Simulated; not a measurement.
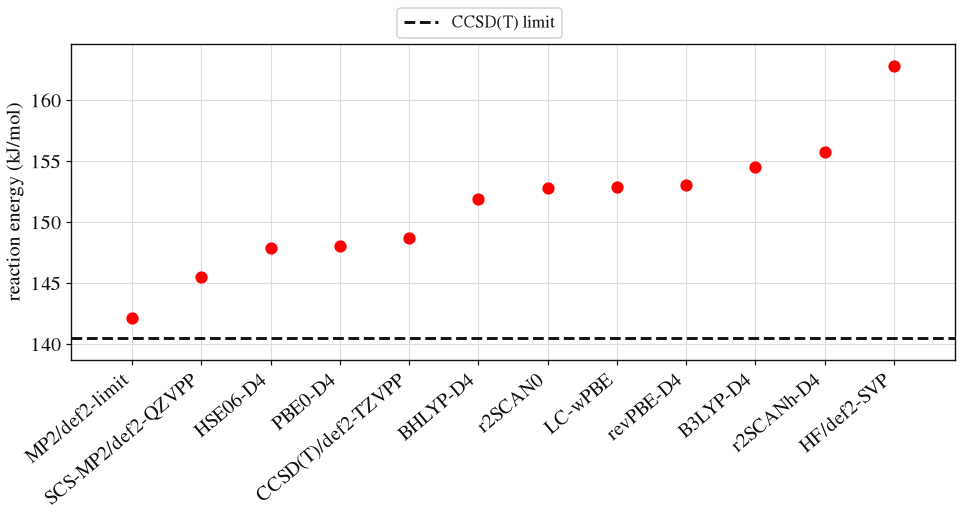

Electronic reaction energy of TiH₃O₃F ([OH][Ti]([OH])([OH])[F]) + CH₄ (C) → CH₅FO₂Ti ([CH3][Ti]([OH])([OH])[F]) + H₂O (O) (SMILES in brackets) at several levels (functionals in def2-TZVPP unless a basis is named), isolated molecules at PBE0-D4 triple-zeta geometries, minima by their frequencies, no zero-point or thermal terms. The line is frozen-core CCSD(T) at the basis limit (MP2 extrapolated from triple and quadruple zeta, plus CCSD(T) less MP2 in a smaller set). No dispersion term is added to r2SCAN0 and LC-wPBE. The distance of SCS-MP2/def2-QZVPP, CCSD(T)/def2-TZVPP and HF/def2-SVP to the limit includes basis error. The limit lies 8.2 kJ/mol from CCSD(T)/def2-TZVPP, so the line itself is uncertain by a part of that.

What do zero-point energy and temperature add?

Answer. Zero-point change −3.0 kJ/mol; at 298.15 K and 1 bar the CCSD(T) limit plus thermal terms gives an enthalpy of reaction of 138.6 and a free energy of 135.1 kJ/mol (harmonic PBE0-D4 modes, ideal gas).

Give the values.

Answer.
| level | kJ/mol | less CCSD(T) limit |
| --- | --- | --- |
| MP2/def2-limit | 142.1 | 1.7 |
| SCS-MP2/def2-QZVPP | 145.4 | 5.0 |
| HSE06-D4 | 147.8 | 7.4 |
| PBE0-D4 | 148.0 | 7.6 |
| CCSD(T)/def2-TZVPP | 148.6 | 8.2 |
| BHLYP-D4 | 151.9 | 11.4 |
| r2SCAN0 | 152.8 | 12.3 |
| LC-wPBE | 152.9 | 12.4 |
| revPBE-D4 | 153.0 | 12.6 |
| B3LYP-D4 | 154.5 | 14.0 |
| r2SCANh-D4 | 155.7 | 15.3 |
| HF/def2-SVP | 162.8 | 22.4 |
| CCSD(T) limit | 140.4 | 0.0 |

Note: no scalar relativity up to krypton; outer-core shells are correlated without core-valence functions, which makes the correlated values less sure.
